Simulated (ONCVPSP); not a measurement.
# O: generating and testing an ONCV potential

Aim: build the potential from the settings below, then test how well it stands in for the atom: other configurations, scattering, ghost states and the plane-wave cutoff that it needs.

Method: ONCVPSP 4.0.1.1 (patched build), PBE, scalar-relativistic.

## Step 1: The design

Typed settings, in words:

```
element                 : oxygen (O, Z = 8)
type                    : optimised norm-conserving Vanderbilt (ONCV)
frozen core             : [He]
valence charge          : 6
reference configuration : 2s1.75 2p4.25
partial waves           : 2s: rc 0.80 bohr, ncon 3, nbas 6, qcut 10.6 1/bohr, 1 projector; 2p: rc 1.05 bohr, ncon 3, nbas 7, qcut 8 1/bohr, 2 projectors, debl 0.6 Ha; d scattering state at 0.03 Ha: rc 1.00 bohr, ncon 3, nbas 6, qcut 9.3 1/bohr, 2 projectors, debl 0.4 Ha
local potential         : polynomial inside 0.75 bohr (lpopt 5, dvloc0 2 Ha)
core correction         : not asked for
```

## Step 2: The generation run

O.dat

```
# ATOM AND REFERENCE CONFIGURATION
# atsym  z   nc   nv     iexc    psfile
  O 8.00    1    2        4      upf
#
#   n    l    f
    1    0    2.00
    2    0    1.75
    2    1    4.25
#
# PSEUDOPOTENTIAL AND OPTIMIZATION
# lmax
    2
#
#   l,   rc,      ep,       ncon, nbas, qcut
    0    0.80    0.00    3    6   10.60
    1    1.05    0.00    3    7    8.00
    2    1.00    0.03    3    6    9.30
#
# LOCAL POTENTIAL
# lloc, lpopt,  rc(5),   dvloc0
    4    5    0.75    2.00
#
# VANDERBILT-KLEINMAN-BYLANDER PROJECTORs
# l, nproj, debl
    0    1    0.90
    1    2    0.60
    2    2    0.40
#
# MODEL CORE CHARGE
# icmod, fcfact, rcfact
    0    0.00    0.00
#
# LOG DERIVATIVE ANALYSIS
# epsh1, epsh2, depsh
   -2.00    5.00    0.02
#
# OUTPUT GRID
# rlmax, drl
    6.00    0.01
#
# TEST CONFIGURATIONS
# ncnf
    4
# nvcnf
#   n    l    f
    2
    2    0    2.00
    2    1    4.00
#
    2
    2    0    2.00
    2    1    3.00
#
    2
    2    0    2.00
    2    1    2.00
#
    2
    2    0    2.00
    2    1    3.50
#
```

Started as:

```console
oncvpsp.x < O.dat > O.out
```

The output, O.out (without the consistency checks and plot data):

```text
ONCVPSP  (Optimized Norm-Conservinng Vanderbilt PSeudopotential)
scalar-relativistic version 4.0.1.1, modified

#   n    l    f        energy (Ha)
    1    0    2.00    -1.8921554E+01
    2    0    1.75    -8.8490067E-01
    2    1    4.25    -3.3583998E-01

Reference configufation results
  iterations    20
  all-electron total energy (Ha)   -7.48646059D+01

Begin loop to  construct optimized pseudo wave functions
and semi-local pseudopoentials for all angular momenta

Calculating optimized projector #   1

 for l=   0

    Fraction of norm inside rc  0.276942
    Optimizing pswf for qcut=  10.58 a_B^-1,  ecut=  55.97 Ha
    Residual kinetic energy error=  4.39D-05 Ha

    Energy error per electron        Cutoff
         Ha          eV             Ha
         0.01000     0.27211       29.32
         0.00100     0.02721       41.85
         0.00010     0.00272       51.96
         0.00001     0.00027      121.48

   Wellstate for l =  1  n =  3
     eigenvalue =   0.2642
     asymptotic potential =   0.7642
     half-point radius =  6.2583

Calculating optimized projector #   1

 for l=   1

    Fraction of norm inside rc  0.466089
    Optimizing pswf for qcut=   8.00 a_B^-1,  ecut=  32.03 Ha
    Residual kinetic energy error=  2.23D-03 Ha

    Energy error per electron        Cutoff
         Ha          eV             Ha
         0.01000     0.27211       26.08
         0.00100     0.02721       50.40
         0.00010     0.00272      153.32

Calculating optimized projector #   2

 for l=   1

    Fraction of norm inside rc  0.065812
    Optimizing pswf for qcut=   8.00 a_B^-1,  ecut=  32.03 Ha
    Residual kinetic energy error=  4.62D-04 Ha

    Energy error per electron        Cutoff
         Ha          eV             Ha
         0.01000     0.27211       20.07
         0.00100     0.02721       29.34
         0.00010     0.00272       53.47
         0.00001     0.00027      200.64

   Wellstate for l =  2  n =  3
     eigenvalue =   0.0300
     asymptotic potential =   0.5300
     half-point radius = 63.0432

   Wellstate for l =  2  n =  4
     eigenvalue =   0.4300
     asymptotic potential =   0.9300
     half-point radius = 10.5929

Calculating optimized projector #   1

 for l=   2

    Fraction of norm inside rc  0.000000
    Optimizing pswf for qcut=   9.31 a_B^-1,  ecut=  43.38 Ha
    Residual kinetic energy error=  6.75D-07 Ha

    Energy error per electron        Cutoff
         Ha          eV             Ha
         0.01000     0.27211        0.00
         0.00100     0.02721        0.04
         0.00010     0.00272        0.13
         0.00001     0.00027        0.56

Calculating optimized projector #   2

 for l=   2

    Fraction of norm inside rc  0.001062
    Optimizing pswf for qcut=   9.31 a_B^-1,  ecut=  43.38 Ha
    Residual kinetic energy error=  2.71D-07 Ha

    Energy error per electron        Cutoff
         Ha          eV             Ha
         0.01000     0.27211        1.34
         0.00100     0.02721        5.11
         0.00010     0.00272       13.90
         0.00001     0.00027       26.12

Construct Vanderbilt / Kleinmman-Bylander projectors

B matrix Hermiticity error, ll=   1
   1   2    2.0148E-05

  Orthonormal projector coefficients -1.3619E+01 -2.6960E+00

B matrix Hermiticity error, ll=   2
   1   2    1.0093E-09

  Orthonormal projector coefficients -1.8545E+01 -7.8475E-01

Pseudoatom total energy  -15.583383

Diagnostic tests using Vanderbilt-Kleinman-Bylander pseudopotentials
  1 or more projectors used as specified by nproj input data

   l    rcore       rmatch      e in        delta e   norm test  slope test

   0   0.8037126   0.8281151  -0.8849007  -0.0000022   1.0000055   0.9997450

   1   1.0519859   1.0839265  -0.3358400  -0.0001553   0.9999818   0.9993689
   1   1.0519859   1.0839265   0.2641600  -0.0002744   1.0000675   1.0000675

   2   1.0028271   1.0332751   0.0300000  -0.0000469   1.0000609   1.0000609
   2   1.0028271   1.0332751   0.4300000  -0.0000441   1.0000659   1.0000659

 Testing for bound ghosts
   n   l    E NL Schr. Eq   E Basis Diag.   E Cutoff

   1   0       -0.884903       -0.801682    116.59

   2   1       -0.335995       -0.302511    199.94

 Testing for highly-localized positive-energy ghosts
       l    <radius>/rc     E Basis Diag.   E Cutoff

Test configuration 0

   n   l     f        eae           eps        diff
   1   0  2.0000  -18.92155380
   2   0  1.7500   -0.88490067   -0.88490288   -2.21D-06
   2   1  4.2500   -0.33583998   -0.33599529   -1.55D-04

    Total energies and differences
      AE_ref= -7.48646059D+01  AE_tst= -7.48646059D+01  dif=  0.00D+00
      PS_ref= -1.55833834D+01  PS_tst= -1.55833834D+01  dif= -5.33D-14
      PSP excitation error=  5.33D-14

Test configuration 1

   n   l     f        eae           eps        diff
   1   0  2.0000  -18.91476935
   2   0  2.0000   -0.88057190   -0.88059187   -2.00D-05
   2   1  4.0000   -0.33186936   -0.33187097   -1.61D-06

    Total energies and differences
      AE_ref= -7.48646059D+01  AE_tst= -7.50018258D+01  dif= -1.37D-01
      PS_ref= -1.55833834D+01  PS_tst= -1.57205872D+01  dif= -1.37D-01
      PSP excitation error= -1.61D-05

Test configuration 2

   n   l     f        eae           eps        diff
   1   0  2.0000  -19.60819054
   2   0  2.0000   -1.45761465   -1.45753462    8.00D-05
   2   1  3.0000   -0.89851879   -0.89703217    1.49D-03

    Total energies and differences
      AE_ref= -7.48646059D+01  AE_tst= -7.43980121D+01  dif=  4.67D-01
      PS_ref= -1.55833834D+01  PS_tst= -1.51172735D+01  dif=  4.66D-01
      PSP excitation error=  4.84D-04

Test configuration 3

   n   l     f        eae           eps        diff
   1   0  2.0000  -20.49678569
   2   0  2.0000   -2.14418580   -2.14215212    2.03D-03
   2   1  2.0000   -1.58911092   -1.58183029    7.28D-03

    Total energies and differences
      AE_ref= -7.48646059D+01  AE_tst= -7.31637494D+01  dif=  1.70D+00
      PS_ref= -1.55833834D+01  PS_tst= -1.38868241D+01  dif=  1.70D+00
      PSP excitation error=  4.30D-03

Test configuration 4

   n   l     f        eae           eps        diff
   1   0  2.0000  -19.23557616
   2   0  2.0000   -1.15363347   -1.15371281   -7.93D-05
   2   1  3.5000   -0.59818768   -0.59776440    4.23D-04

    Total energies and differences
      AE_ref= -7.48646059D+01  AE_tst= -7.47708363D+01  dif=  9.38D-02
      PS_ref= -1.55833834D+01  PS_tst= -1.54896709D+01  dif=  9.37D-02
      PSP excitation error=  5.71D-05
```

Wall time 3.3 s (1 thread of Neoverse-N1, shared host).

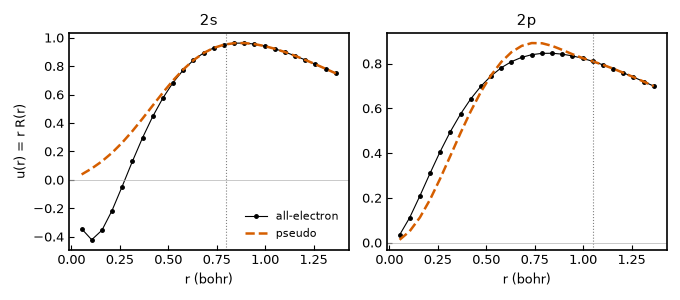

Bound waves of the atom and their pseudo partners (2s, 2p), with the matching radii dotted. The curves join 26 sampled radii.

## Step 3: Transferability, from the output's test configurations

Excitation and ionisation energies from 2s1.75 2p4.25, with the error of the potential.

| valence configuration | charge | ΔE all-electron (eV) | error AE − PS (meV) |
| --- | --- | --- | --- |
| 2s2 2p4 | 0 | -3.734 | -0.4 |
| 2s2 2p3 | +1 | 12.697 | +13 |
| 2s2 2p2 | +2 | 46.283 | +117 |
| 2s2 2p3.5 | +0.5 | 2.552 | +1.6 |

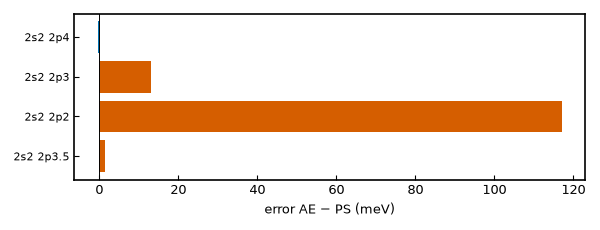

Error of the potential in each test configuration.

## Step 4: Does it scatter like the atom?

Taken from the files of the generation run. The phase is arctan(r·R′/R) of the radial function R, unwrapped, with energies in Ha. A pole is an energy at which the radial function vanishes at the test radius. The pseudo phase is shifted by a multiple of π to meet the all-electron one at the reference energy. Levels narrower than the energy grid can be missing from the poles. The last column is the largest difference on the grid between −0.5 and +0.5 Ha.

| channel | radius (bohr) | reference (Ha) | poles AE | poles PS | window around the reference with phases within 0.05 rad (Ha) | largest difference near zero (rad) |
| --- | --- | --- | --- | --- | --- | --- |
| s | 0.81 | -0.88 | none | none | the whole range | 0.002 |
| p | 1.06 | -0.34 | 2.19 | 2.19 | the whole range | 0.000 |
| d | 1.01 | 0.03 | none | none | the whole range | 0.000 |

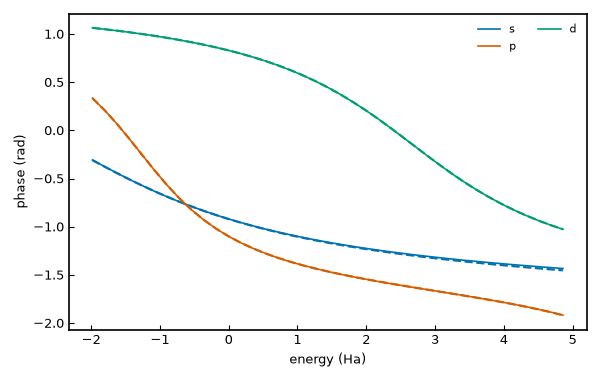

Phases by channel: all-electron solid, pseudo dashed.

## Step 5: Plane-wave cutoff and ghosts

Read off the output, the cutoffs (Ha) at which the residual kinetic energy of the hardest occupied pseudo-wave falls to 1 and 0.1 mHa per electron: 50 Ha and 153 Ha.

The program's own ghost test: no bound ghost flagged; no localised positive-energy state flagged.

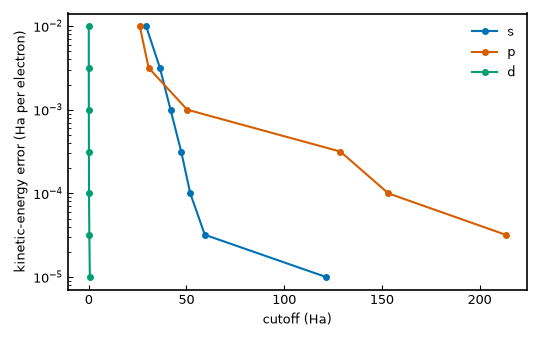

Convergence profile of the first projector's wave in each channel.

## Step 6: Outcome

| quantity | value |
| --- | --- |
| cutoffs for 1 and 0.1 mHa per electron, occupied waves | 50 Ha and 153 Ha |
| bound ghosts | none found |
| GHOST(+) flags | none at low energy |
| largest test error (AE − PS) | +117 meV, for 2s2 2p2 |
| largest phase difference near zero energy, channels read | 0.002 rad |

What this shows: By total energies transferability is fair for so large an energy: the largest error is 117 meV on 46.3 eV, for 2s2 2p2. That test lies far up in energy; among those under 40 eV, nearer to bonding, the largest error is 13 meV. By its cutoff, 50 Ha for the looser tolerance, it is hard. The tighter tolerance needs 153 Ha, and converged work needs a cutoff nearer that. At the looser tolerance the 2p wave is the slowest; 2s needs 42 Ha. It is free of bound ghosts as far as tested. Near zero energy the phases of the channels with partial waves agree within 0.002 rad. All of this concerns the isolated atom, not yet a solid.
